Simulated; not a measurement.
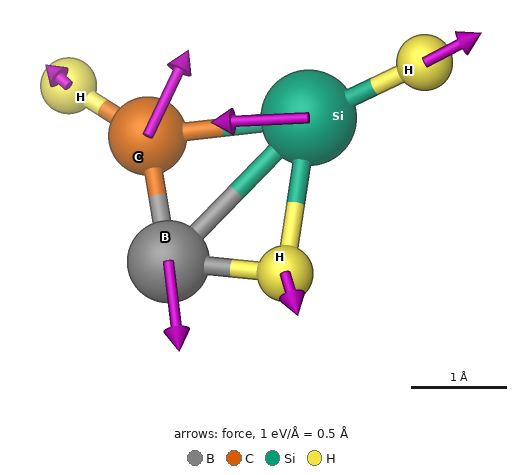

Starting geometry of CH3BSi with the computed forces as purple arrows. The picture is a ball-and-stick view, seen from a free direction.

Method: RKS PBE-D4/def2-SVP. Set-up: force threshold 0.03 eV/Å; at most 250 steps.

**What follows when this structure is relaxed?**

It isn't relaxed: the largest force vector, on the Si atom, is 2.15 eV/Å. The final displacements have little in common with the starting forces (cosine between the two patterns 0.06). The largest move after the best rigid fit is that of an H atom, 1.35 Å. By element the largest moves are H 1.35 Å, B 0.49 Å, Si 0.29 Å, C 0.26 Å. Some distances before and after: H–Si 1.741 → 3.022 Å, B–Si 2.120 → 1.921 Å, H–Si 1.420 → 1.510 Å, B–H 1.296 → 1.207 Å. Among the angles between lasting bonds that change: Si–B–H 55.1° → 149.2°, C–B–H 110.2° → 150.1°, C–Si–H 161.2° → 129.0°. The energy falls by 59.1 kcal/mol in 16 geometry steps. The largest force component goes from 1.9 to 0.021 eV/Å. The run took 14 s on 2 threads of Arm Neoverse V1, on a shared host.
